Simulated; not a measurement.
# ZrC/CaO/ZrC: predicting the current at a higher bias

Set-up. Plane waves with PAW datasets, PBE. The lower electrode is ZrC (rock salt 001), the upper ZrC (rock salt 001) and the barrier 3 atomic planes of CaO (rock salt 001), 9.9 Å between the electrodes' last planes; the interfaces come from a short slab relaxed first (with D3(BJ) where the barrier is layered). Density and potential are solved under bias with the ions held; a positive bias raises the lower lead's Fermi level. The zero-bias conductance is G₀ = 2.04e12 S/m². The mesh check is the change of the current on every other mesh point.

Runs in hand:

```
V (V)  J (ampere/m²)  J / G₀V  mesh check (%)  lead misfit (meV)
−0.50       −6.61e11   0.6490              38                 47
+0.50        6.59e11   0.6476              38                 48
```

**Question.** Write J = G₀V (1 + aV + bV²), the first terms of a series in the bias, fix a and b from the two rows, and predict J at +1.5 V.

A: The odd part gives a = (0.6476 − 0.6490) / (2 × 0.5) = −0.001 V⁻¹, and the even part b = ((0.6476 + 0.6490) / 2 − 1) / 0.5² = −1.407 V⁻². At 1.5 V the bracket is 1 + (−0.002) + (−3.165) = −2.167, so J = −6.62e12 ampere/m².

**The withheld run.** The run gave 4.06e12 ampere/m² (J / G₀V = 1.328), with a mesh check of 33 %. The series gives a current of the wrong sign, so it fails outright. Whether higher terms of the series or mesh errors of the fitted rows make the miss wasn't traced.

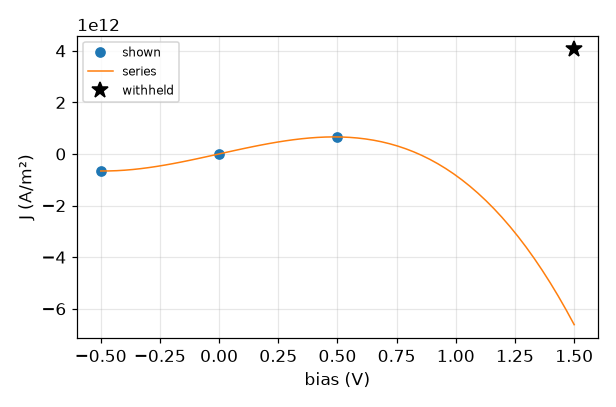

Series and withheld point.

**Limits.** The interfaces are ideal, one cell wide, strained to a common net and relaxed from one registry with their symmetry kept. No spin-orbit coupling, phonons, disorder or image charges enter. The rows shown are chosen by tests on error estimates (under 100 to 120 %), lead steps (under 150 meV, though the program warns over 25), intact interfaces and, for fits, a steady trend in the rows shown; the data set holds 87 series of this kind, and not all pass.

What the underlying runs cost (PBE, cutoff 420 eV), all on 4 threads of Arm Neoverse V1, shared host:

| run | formula | atoms | k-mesh | wall time |
| --- | --- | --- | --- | --- |
| cell relaxation | ZrC | 4 | 10×10×7 | 4.1 s |
| relaxation of atoms | CaZr2C2O | 24 | 8×8×1 | 1.9 min |
| SCF and current under bias | CaZr8C8O | 54 | 8×8×1 | 87 min |

[Logs are printed without paths, hosts, clocks, repeated set-up lines and the standing remarks that a program may print on its own settings, such as how far it seeks lower states.]
